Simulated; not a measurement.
# Mo3S: a trial structure relaxed

Where does Mo3S go from the start given, ReO3 type (Pm-3m, No. 221)?

Computed with an electronic-structure code (DFT PBE, scalar-relativistic, plane waves, PAW, unless a step's input says otherwise).

1 further run of the same task is left out (it didn't finish).

## 1. Starting point

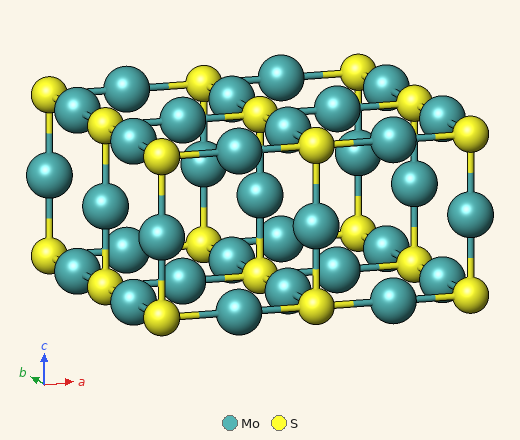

Start, viewed slightly off an axis; molybdenum teal, sulfur yellow. 2×2×1 cells are drawn. Atoms on the faces are drawn again on the opposite ones.

Coordinates:

```
Mo S
1.0
     4.35138    0.00000    0.00000
     0.00000    4.35138    0.00000
     0.00000    0.00000    4.35138
Mo S
3 1
Direct
  0.50000 0.00000 0.00000
  0.00000 0.50000 0.00000
  0.00000 0.00000 0.50000
  0.00000 0.00000 0.00000
```

## 2. Quick check of gap, pressure and forces

Input file input.yaml:

```yaml
crystal:
  lattice:
    - [4.3513836429, 0.0, 0.0]
    - [0.0, 4.3513836429, 0.0]
    - [0.0, 0.0, 4.3513836429]
  atoms:
    - { symbol: Mo, position: [0.5, 0.0, 0.0], spin: 1.0 }
    - { symbol: Mo, position: [0.0, 0.5, 0.0], spin: 1.0 }
    - { symbol: Mo, position: [0.0, 0.0, 0.5], spin: 1.0 }
    - { symbol: S, position: [0.0, 0.0, 0.0] }
basis:
  ecutwfc: 420
kpoints:
  mp_grid: { grid: [4, 4, 4] }
hamiltonian:
  xc: pbe
scf:
  occupations: { method: gaussian, width: 0.1 }
  lower_state_search: "off"
output:
  forces: true
  stress: true
  eigenvalues: true
  populations: true
magnetization:
  spin_polarized: true
```

On the command line:

```
$ dft run input.yaml --threads 1 --pin off --max-ram 2560MiB --backend cpu --events-out ev --progress --plain --runs-dir out
```

Output, cut to the lines that bear on the results:

```text
[...]
SCF converged after 17 iterations
Magnetization: 0.6838 μB (24.3419 up, 23.6581 down)
Absolute magnetization: 0.6855 μB (∫|ρ↑−ρ↓|, with the PAW one-centre terms)
Spin contamination: 0.0013 ħ² per cell (⟨S²⟩ above its minimum at these occupations)
Per-site moments (μB) at R_I (Å): [(0.11839447516559207, 0.8974728763481251), (0.11839447516559216, 0.8974728763481251), (0.1183944751655921, 0.8974728763481251), (0.011743479169927382, 0.8974728763481251)]
Free energy (F): -15764.311321 eV
[...]
E sigma→0 (E₀):  -15764.289767 eV
Entropy (-TS):   -0.043108 eV (-10.777 meV/atom)
Fermi energy:    12.434213 eV
[...]
--- Forces (eV/Å), atoms counted from 1 ---
  atom   1  Mo     0.00000000    -0.00000000     0.00000000
  atom   2  Mo     0.00000000    -0.00000000    -0.00000000
  atom   3  Mo     0.00000000     0.00000000    -0.00000000
  atom   4  S     -0.00000000     0.00000000    -0.00000000
[...]
--- Stress (GPa, compression-positive) ---
        8.233151       0.000000      -0.000000
        0.000000       8.233151      -0.000000
        0.000000      -0.000000       8.233151
  P = ⅓ Tr σ = 8.2332 GPa (82.332 kbar)
--- Band table (eV; the first three rows and the last of 20) ---
[...]
--- Löwdin populations: 4 sites ---
  site symbol       q [e]    m [muB]
     0     Mo     14.0231     0.2173
     1     Mo     14.0231     0.2173
     2     Mo     14.0231     0.2173
     3      S      5.4456     0.0014
  spilling = 0.010105 (of n_electrons = 48.000000)
```

Wall time 7.6 s (1 thread of Arm Neoverse V1, shared host); peak memory 0.33 GiB.

Per atom:

| atom | moment in the atom's sphere (μB) | Löwdin electrons |
| --- | --- | --- |
| Mo1 | 0.12 | 14.02 |
| Mo2 | 0.12 | 14.02 |
| Mo3 | 0.12 | 14.02 |
| S4 | 0.01 | 5.45 |

The Löwdin counts miss 0.48 of the 48 electrons, which the atomic orbitals do not span, so they are no charges.

Read-out: pressure 8.2 GPa, largest force 0.00 eV/Å, gap on this mesh none (metal). With stress or forces this large, a rough relaxation on a coarse mesh goes ahead of the careful one.

## 3. Rough relaxation on the coarse mesh

Edit input.yaml of step 2 so:

```diff
@@ -6,5 +6,5 @@
   atoms:
-    - { symbol: Mo, position: [0.5, 0.0, 0.0], spin: 1.0 }
-    - { symbol: Mo, position: [0.0, 0.5, 0.0], spin: 1.0 }
-    - { symbol: Mo, position: [0.0, 0.0, 0.5], spin: 1.0 }
+    - { symbol: Mo, position: [0.5, 0.0, 0.0], spin: 0.13 }
+    - { symbol: Mo, position: [0.0, 0.5, 0.0], spin: 0.13 }
+    - { symbol: Mo, position: [0.0, 0.0, 0.5], spin: 0.13 }
     - { symbol: S, position: [0.0, 0.0, 0.0] }
@@ -26 +26,6 @@
   spin_polarized: true
+relax:
+  adjacent_minimum: "off"
+  f_tol: 0.04
+  max_steps: 70
+  cell: { stress_tol: 0.4 }
```

On the command line:

```
$ dft run input.yaml --threads 1 --pin off --max-ram 2560MiB --backend cpu --events-out ev --progress --plain --runs-dir out
```

Output:

```text
Warning: RAYON_NUM_THREADS=1 ignored (pool sized by the plan → 1); use --threads N
Engine: dft, aarch64-unknown-linux-gnu
Pseudopotentials: kind: paw
Pseudopotential: Mo, paw, valence charge 14, recommended cutoff 420 eV (normal), Mo.paw
Pseudopotential: S, paw, valence charge 6, recommended cutoff 420 eV (normal), S.paw
Functional definition: PBE
  parameter kappa = 0.804
  parameter beta = 0.06672455060314922
  exchange = pbe_x(kappa = kappa, mu = beta*pi^2/3)
  correlation = pbe_c(beta = beta)
Crystal: 4 atoms, lattice volume = 82.391 Å³
Basis set: ecut = 420 eV, 1575 PW (Γ), exchange–correlation on 60×60×60 points (8 copies of the dense FFT grid, shifted against one another)
Bands: 30, of which v1, the nominal top of the filled ones, is band 24 counted from 1 (23 counted from 0)
Symmetry: 48 space group operations
Space group: Pm-3m (ITA 221), of the structure as read, at distance tolerance 4.4e-5 Å
Magnetic group: BNS 221.92 (UNI 1594), of the structure as read, at distance tolerance 4.4e-5 Å
k-points: 10 of 64
Non-local potential: Mo, projectors of the file, l = 0: 3, l = 1: 2, l = 2: 2, l = 3: 1
Non-local potential: S, projectors of the file, l = 0: 2, l = 1: 2, l = 2: 2
PAW form: soft (Blöchl's): semilocal exchange-correlation on the pseudo side does not see the compensation charge
PAW one-centre angular grid: Mo, 590 points (default); XC on 64 Gauss nodes
PAW one-centre angular grid: S, 110 points (default); XC on 64 Gauss nodes
Initial density: superposition of atomic densities (chi_scale 0.1, normalization cell)
Starting moments: Σ|m| = 0.39 μB on 3 of 4 sites
Initial wavefunctions: pseudopotential atomic-orbital guess
Functional: x = pbe(κ = 0.804, μ = 0.2195149727645171), c = pbe(β = 0.06672455060314922)
SCF iter   1: F=—  HF=-15767.180337 eV  |F-HF|=—  |Δ(HF+E_count)|=         —  Δρ=4.70e-2 (↑4.70e-2 ↓4.25e-2)  dr2=9.63e0  dr2_m=8.99e-3  M=0.236 μB ∫|m|=0.237 μB  β_m=0.30  ethr=3.10e-3  ⟨swp⟩=5.3  Hψ=2435  notcnv=0
preconditioner: auto → Kerker (q_TF=auto, 2.493 Å⁻¹)  [metal: Δε(μ)=0.061 eV  Ē_g=6.306 eV  σ=0.100 eV  W_gap=0.31  n_scr=18 (ndim 8)  ℏωp=20.0 eV  f_vac=0.021  D(μ)=7.20/eV (n_scr^D=80)]
spin=Collinear: Kerker preconditioning applied to the charge; magnetization (m = ρ↑ − ρ↓) channel mixes plain (no charge-response kernel on spin).
SCF iter   2: F=—  HF=-15765.387022 eV  |F-HF|=—  |Δ(HF+E_count)|=    1.79e0  Δρ=3.04e-2 (↑3.04e-2 ↓2.73e-2)  dr2=3.82e0  dr2_m=4.72e-3  M=0.233 μB ∫|m|=0.234 μB  β_m=0.30  ethr=3.10e-3  ⟨swp⟩=2.0  Hψ=1081  notcnv=0  defer=23
SCF iter   3: F=—  HF=-15764.313710 eV  |F-HF|=—  |Δ(HF+E_count)|=    1.07e0  Δρ=8.39e-3 (↑6.84e-3 ↓8.39e-3)  dr2=9.43e-2  dr2_m=1.36e-3  M=0.298 μB ∫|m|=0.298 μB  β_m=0.30  ethr=3.10e-3  ⟨swp⟩=2.9  Hψ=1127  notcnv=0  defer=23
SCF iter   4: F=—  HF=-15764.311570 eV  |F-HF|=—  |Δ(HF+E_count)|=   2.14e-3  Δρ=3.87e-3 (↑3.51e-3 ↓3.87e-3)  dr2=3.11e-2  dr2_m=7.29e-4  M=0.302 μB ∫|m|=0.303 μB  β_m=1.00  ethr=1.96e-4  ⟨swp⟩=2.3  Hψ=1050  notcnv=0  defer=19
SCF iter   5: F=—  HF=-15764.310138 eV  |F-HF|=—  |Δ(HF+E_count)|=   1.43e-3  Δρ=9.44e-4 (↑9.44e-4 ↓8.74e-4)  dr2=1.04e-3  dr2_m=3.49e-5  M=0.324 μB ∫|m|=0.324 μB  β_m=1.00  ethr=6.48e-5  ⟨swp⟩=2.1  Hψ=812  notcnv=0  defer=19
SCF iter   6: F=—  HF=-15764.310436 eV  |F-HF|=—  |Δ(HF+E_count)|=   2.98e-4  Δρ=4.60e-4 (↑4.45e-4 ↓4.60e-4)  dr2=2.28e-4  dr2_m=4.67e-5  M=0.350 μB ∫|m|=0.350 μB  β_m=1.00  ethr=2.17e-6  ⟨swp⟩=2.6  Hψ=1095  notcnv=0  defer=19
SCF iter   7: F=—  HF=-15764.310671 eV  |F-HF|=—  |Δ(HF+E_count)|=   2.35e-4  Δρ=3.32e-4 (↑3.32e-4 ↓2.82e-4)  dr2=6.82e-5  dr2_m=4.79e-5  M=0.376 μB ∫|m|=0.376 μB  β_m=1.00  ethr=4.76e-7  ⟨swp⟩=2.0  Hψ=1054  notcnv=0  defer=19
SCF iter   8: F=—  HF=-15764.310729 eV  |F-HF|=—  |Δ(HF+E_count)|=   5.76e-5  Δρ=2.41e-4 (↑2.31e-4 ↓2.41e-4)  dr2=8.12e-6  dr2_m=4.02e-5  M=0.400 μB ∫|m|=0.400 μB  β_m=1.00  ethr=1.42e-7  ⟨swp⟩=2.6  Hψ=1005  notcnv=0  defer=19
SCF iter   9: F=—  HF=-15764.310787 eV  |F-HF|=—  |Δ(HF+E_count)|=   5.79e-5  Δρ=2.33e-4 (↑2.33e-4 ↓2.18e-4)  dr2=5.66e-6  dr2_m=3.71e-5  M=0.422 μB ∫|m|=0.423 μB  β_m=1.00  ethr=1.69e-8  ⟨swp⟩=2.5  Hψ=1084  notcnv=0  defer=19
SCF iter  10: F=—  HF=-15764.310845 eV  |F-HF|=—  |Δ(HF+E_count)|=   5.83e-5  Δρ=2.11e-4 (↑2.09e-4 ↓2.11e-4)  dr2=2.20e-6  dr2_m=3.20e-5  M=0.443 μB ∫|m|=0.444 μB  β_m=1.00  ethr=1.18e-8  ⟨swp⟩=2.0  Hψ=1065  notcnv=0  defer=19
SCF iter  11: F=—  HF=-15764.310898 eV  |F-HF|=—  |Δ(HF+E_count)|=   5.29e-5  Δρ=2.09e-4 (↑2.09e-4 ↓1.96e-4)  dr2=2.17e-6  dr2_m=3.05e-5  M=0.464 μB ∫|m|=0.464 μB  β_m=1.00  ethr=4.59e-9  ⟨swp⟩=2.0  Hψ=1065  notcnv=0  defer=19
SCF iter  12: F=—  HF=-15764.310950 eV  |F-HF|=—  |Δ(HF+E_count)|=   5.20e-5  Δρ=2.01e-4 (↑2.01e-4 ↓1.86e-4)  dr2=2.58e-6  dr2_m=2.76e-5  M=0.483 μB ∫|m|=0.484 μB  β_m=1.00  ethr=4.51e-9  ⟨swp⟩=2.0  Hψ=1063  notcnv=0  defer=19
SCF iter  13: F=—  HF=-15764.311001 eV  |F-HF|=—  |Δ(HF+E_count)|=   5.04e-5  Δρ=2.07e-4 (↑2.07e-4 ↓1.79e-4)  dr2=9.99e-6  dr2_m=2.56e-5  M=0.502 μB ∫|m|=0.502 μB  β_m=1.00  ethr=4.51e-9  ⟨swp⟩=2.0  Hψ=1065  notcnv=0  defer=19
SCF iter  14: F=—  HF=-15764.311044 eV  |F-HF|=—  |Δ(HF+E_count)|=   4.34e-5  Δρ=1.79e-4 (↑1.79e-4 ↓1.64e-4)  dr2=2.31e-6  dr2_m=2.17e-5  M=0.519 μB ∫|m|=0.519 μB  β_m=1.00  ethr=4.51e-9  ⟨swp⟩=2.4  Hψ=1078  notcnv=0  defer=19
SCF iter  15: F=—  HF=-15764.311084 eV  |F-HF|=—  |Δ(HF+E_count)|=   4.04e-5  Δρ=1.59e-4 (↑1.50e-4 ↓1.59e-4)  dr2=6.69e-7  dr2_m=1.79e-5  M=0.534 μB ∫|m|=0.535 μB  β_m=0.30  ethr=4.51e-9  ⟨swp⟩=2.3  Hψ=1076  notcnv=0  defer=19
Mixer restart at iter 15: flushing history
spin-set hold released at iteration 15 (site moments' squared step at or under half its running peak, from the soft ceiling on): the magnetisation degrees of freedom join the quasi-Newton model from the next iteration; the mixer history was flushed
SCF iter  16: F=—  HF=-15764.311109 eV  |F-HF|=—  |Δ(HF+E_count)|=   2.51e-5  Δρ=1.66e-4 (↑1.64e-4 ↓1.66e-4)  dr2=7.93e-8  dr2_m=2.06e-5  M=0.540 μB ∫|m|=0.540 μB  β_m=0.40  ethr=1.39e-9  ⟨swp⟩=2.7  Hψ=1040  notcnv=0  defer=19
SCF iter  17: F=—  HF=-15764.311169 eV  |F-HF|=—  |Δ(HF+E_count)|=   5.92e-5  Δρ=1.77e-4 (↑1.77e-4 ↓1.69e-4)  dr2=5.31e-7  dr2_m=2.24e-5  M=0.561 μB ∫|m|=0.562 μB  β_m=0.09  ethr=1.65e-10  ⟨swp⟩=3.1  Hψ=1496  notcnv=0  defer=19
SCF iter  18: F=—  HF=-15764.311199 eV  |F-HF|=—  |Δ(HF+E_count)|=   3.03e-5  Δρ=1.59e-4 (↑1.59e-4 ↓1.52e-4)  dr2=4.84e-7  dr2_m=1.82e-5  M=0.576 μB ∫|m|=0.576 μB  β_m=0.11  ethr=1.65e-10  ⟨swp⟩=3.6  Hψ=1607  notcnv=0  defer=19
SCF iter  19: F=—  HF=-15764.311249 eV  |F-HF|=—  |Δ(HF+E_count)|=   5.01e-5  Δρ=1.22e-4 (↑1.22e-4 ↓1.22e-4)  dr2=6.58e-7  dr2_m=1.09e-5  M=0.603 μB ∫|m|=0.603 μB  β_m=0.65  ethr=1.65e-10  ⟨swp⟩=3.8  Hψ=1620  notcnv=0  defer=19
SCF iter  20: F=—  HF=-15764.311318 eV  |F-HF|=—  |Δ(HF+E_count)|=   6.89e-5  Δρ=4.11e-5 (↑4.11e-5 ↓3.48e-5)  dr2=6.58e-7  dr2_m=9.27e-7  M=0.698 μB ∫|m|=0.699 μB  β_m=0.89  ethr=1.65e-10  ⟨swp⟩=4.5  Hψ=1817  notcnv=0  defer=19
iter 21 did not close the SCF: its close was put off for a magnetic moment that had not settled (scf_convergence_deferred on its scf_iter line)
SCF iter  21: F=-15764.311321 eV  HF=-15764.311321 eV  |F-HF|=3.71e-9  |Δ(HF+E_count)|=   2.82e-6  Δρ=6.87e-6 (↑6.77e-6 ↓6.87e-6)  dr2=5.43e-8  dr2_m=2.59e-8  M=0.683 μB ∫|m|=0.684 μB  β_m=0.94  ethr=1.65e-10  ⟨swp⟩=5.9  Hψ=3008  notcnv=0
iter 22 did not close the SCF: its close was put off for a magnetic moment that had not settled (scf_convergence_deferred on its scf_iter line)
SCF iter  22: F=-15764.311321 eV  HF=-15764.311321 eV  |F-HF|=1.88e-9  |Δ(HF+E_count)|=   1.82e-8  Δρ=2.92e-6 (↑2.81e-6 ↓2.92e-6)  dr2=1.13e-8  dr2_m=5.16e-9  M=0.685 μB ∫|m|=0.686 μB  β_m=0.97  ethr=1.13e-10  ⟨swp⟩=2.2  Hψ=1984  notcnv=0
SCF iter  23: F=-15764.311321 eV  HF=-15764.311321 eV  |F-HF|=1.13e-10  |Δ(HF+E_count)|=   1.94e-8  Δρ=5.65e-7 (↑5.65e-7 ↓4.69e-7)  dr2=1.85e-9  dr2_m=2.05e-11  M=0.684 μB ∫|m|=0.685 μB  ethr=2.35e-11  ⟨swp⟩=1.8  Hψ=1841  notcnv=0
SCF 1 converged in 23 iterations: F = -15764.311321 eV  dr2 = 1.85e-9
relax step   1: F+E_penalty+E_count = -15764.31132076 eV  Δ(F+E_penalty+E_count) = +0.000e0 eV  max|allowed force component| = 1.712e-29 eV/Å  Δτ_max = 0.0000 Å  P = +8.233 GPa  Ω = 82.391 Å³  (23 SCF iters, dr2 threshold 1.00e-7 eV, accepted)
[... 22 lines left out ...]
relax step   2: F+E_penalty+E_count = -15764.41763042 eV  Δ(F+E_penalty+E_count) = -1.063e-1 eV  max|allowed force component| = 1.722e-29 eV/Å  Δτ_max = 0.0000 Å  P = -1.202 GPa  Ω = 87.683 Å³  energy of the carried Pulay correction = -1.072e-3 eV  (11 SCF iters, dr2 threshold 4.00e-7 eV, accepted)
[... 15 lines left out ...]
relax step   3: F+E_penalty+E_count = -15764.42070125 eV  Δ(F+E_penalty+E_count) = -3.071e-3 eV  max|allowed force component| = 8.316e-30 eV/Å  Δτ_max = 0.0000 Å  P = -0.110 GPa  Ω = 86.971 Å³  energy of the carried Pulay correction = -9.320e-4 eV  (8 SCF iters, dr2 threshold 4.00e-7 eV, accepted)
[... 9 lines left out ...]
relax step   4: F+E_penalty+E_count = -15764.42167309 eV  Δ(F+E_penalty+E_count) = -9.718e-4 eV  max|allowed force component| = 1.594e-29 eV/Å  Δτ_max = 0.0000 Å  P = -0.111 GPa  Ω = 86.971 Å³  stress off target by 1.11e-1 GPa  SCF on the basis re-selected at this cell (its energy is not comparable with the rows above)  (4 SCF iters)
basis re-selected at this cell: Δ(F+E_penalty+E_count) = -9.718e-4 eV, ΔP = -0.001 GPa vs the last step (what re-selecting the basis moved, of the pressure what is left beyond the Pulay correction that the steps carried, after the strain that the cell walked since its last selection, with what the two solves' SCF thresholds leave and, on support functions, any second-order correction that the steps lacked; it is no measure of the basis error at this ecutwfc). This SCF's stress stands 1.11e-1 GPa from its target on what of the cell is left free (relax.cell.stress_tol is 4.00e-1 GPa) and its largest allowed force component is 1.59e-29 eV/Å (relax.f_tol is 4.00e-2 eV/Å): within both
SCF converged after 4 iterations
Magnetization: 0.9992 μB (24.4996 up, 23.5004 down)
Absolute magnetization: 1.0024 μB (∫|ρ↑−ρ↓|, with the PAW one-centre terms)
Spin contamination: 0.0020 ħ² per cell (⟨S²⟩ above its minimum at these occupations)
Per-site moments (μB) at R_I (Å): [(0.1794568595949913, 0.9138025477652401), (0.1794568595949912, 0.9138025477652401), (0.1794568595949911, 0.9138025477652401), (0.01681753075550656, 0.9138025477652401)]
Free energy (F): -15764.421673 eV
Harris-Foulkes:  -15764.421673 eV  (|F-HF|=9.28e-10)
Internal energy: -15764.384806 eV  (E = F + TS)
E sigma→0 (E₀):  -15764.403239 eV
Entropy (-TS):   -0.036868 eV (-9.217 meV/atom)
Fermi energy:    11.595643 eV
--- Per-component energies (eV) ---
  E_band       = -530.627948
  E_kinetic    = 1433.994727
  E_local      = -4263.673656  (includes V_loc(G=0)·N_el)
  E_nonlocal   = 460.634234
  E_hartree    = 1523.407172
  E_xc         = -644.003945
  E_vxc        = -769.727980  (∫ρ·V_xc dr)
  E_paw        = -10205.862643  (= ΣΔE_a)
  E_vpaw       = -438.671134  (= ΣTr[D̂ρ^β])
  E_aug_tail   = 0.000138  (compensation charges beyond the density's cutoff)
  E_ewald      = -4068.880832
  E_smearing   = -0.036868  (= −TS)
  E_closure    = 0.000000  (closes the sum)
  Σ components = -15764.421673   (vs F -15764.421673, Δ=0.00e0)
--- Forces (eV/Å), atoms counted from 1 ---
  atom   1  Mo     0.00000000     0.00000000     0.00000000
  atom   2  Mo    -0.00000000     0.00000000    -0.00000000
  atom   3  Mo     0.00000000     0.00000000     0.00000000
  atom   4  S      0.00000000    -0.00000000     0.00000000
  max |Σ_I F_I| component: 2.04e-29 eV/Å
--- Stress (GPa, compression-positive) ---
       -0.110897       0.000000       0.000000
       -0.000000      -0.110897      -0.000000
        0.000000      -0.000000      -0.110897
  P = ⅓ Tr σ = -0.1109 GPa (-1.109 kbar)
--- Band table (eV; the first three rows and the last of 20) ---
  k-point 0 ↑: bands = ["-49.4037", "-49.3321", "-49.3321", "-23.7973", "-23.7973", "-23.7973", "-23.3667", "-23.3667", "-23.3667", "-23.3269", "-23.3269", "-23.3269", "-4.8747", "7.3035", "7.3035", "7.3035", "7.9544", "8.1288", "8.1288", "8.1288", "9.6580", "9.6580", "10.8860", "10.8860", "12.2269", "12.2269", "12.2269", "13.9778", "14.0771", "14.0771"]
[... 3 lines left out ...]
--- Relaxed structure (3 steps of the walk, 3 accepted, 1 SCFs on fresh bases) ---
  F+E_penalty+E_count = -15764.42167309 eV   max|allowed force component| = 1.594e-29 eV/Å   (the final SCF, on the basis selected at the relaxed cell)
  cell:  # Å, volume = 86.9712 Å³
    - [4.430557807346618, -8.9876730738071e-34, 5.135813185032629e-34]
    - [-6.419766481290786e-34, 4.430557807346618, -1.2839532962581572e-34]
    - [7.703719777548943e-34, -1.2839532962581572e-34, 4.430557807346618]
  atoms:
    - { symbol: Mo, position: [0.5, 8.78864119666134e-37, 2.1611412778856527e-37] }
    - { symbol: Mo, position: [1.3831304178453937e-36, 0.5, 2.1611412778855725e-37] }
    - { symbol: Mo, position: [1.3831304178445598e-36, -1.8873967160079913e-36, 0.5] }
    - { symbol: S, position: [-4.6104347261666826e-37, 3.3137499593479984e-37, -1.8729891074885568e-37] }
--- Löwdin populations: 4 sites ---
  site symbol       q [e]    m [muB]
     0     Mo     14.0026     0.3180
     1     Mo     14.0026     0.3180
     2     Mo     14.0026     0.3180
     3      S      5.5195     0.0004
  spilling = 0.009848 (of n_electrons = 48.000000)
```

Run time: 19 s. Hardware: 1 thread of Arm Neoverse V1, shared host; peak memory 0.34 GiB.

The steps of the relaxation:

| step | energy from step 1 (eV/cell) | largest force component (eV/Å) | pressure (GPa) | volume (Å³) |
| --- | --- | --- | --- | --- |
| 1 | 0.0000 | 0.0000 | 8.23 | 82.39 |
| 2 | -0.1063 | 0.0000 | -1.20 | 87.68 |
| 3 | -0.1094 | 0.0000 | -0.11 | 86.97 |
| 4 | -0.1104 | 0.0000 | -0.11 | 86.97 |

Step 1 is the start. Step 4 repeats the geometry before it on a plane-wave basis chosen anew for that cell, so its energy need not be comparable with the rows above.

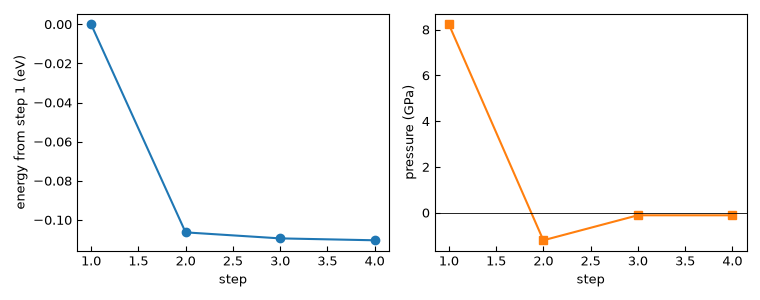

Energy and pressure along the relaxation.

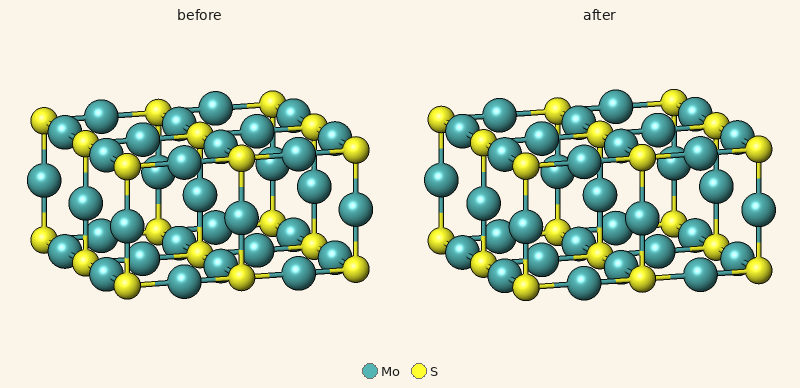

The structure before (left) and after (right) the relaxation, drawn at the same scale. The change is too small to see at this scale.

|  | before | after | change |
| --- | --- | --- | --- |
| a (Å) | 4.351 | 4.431 | +1.8 % |
| b (Å) | 4.351 | 4.431 | +1.8 % |
| c (Å) | 4.351 | 4.431 | +1.8 % |
| volume (Å³/atom) | 20.60 | 21.74 | +5.6 % |
| shortest distance (Å) | 2.176 | 2.215 | +1.8 % |
| space group (0.01 Å) | Pm-3m | Pm-3m | same |

Forces and stress were held to the start's 48 operations: a distortion of lower symmetry was not tested.

Site by site:

| atom | moment in the atom's sphere (μB) | Löwdin electrons |
| --- | --- | --- |
| Mo1 | 0.18 | 14.00 |
| Mo2 | 0.18 | 14.00 |
| Mo3 | 0.18 | 14.00 |
| S4 | 0.02 | 5.52 |

The Löwdin counts miss 0.47 of the 48 electrons, which the atomic orbitals do not span, so they are no charges.

[end of part 1 of 2]
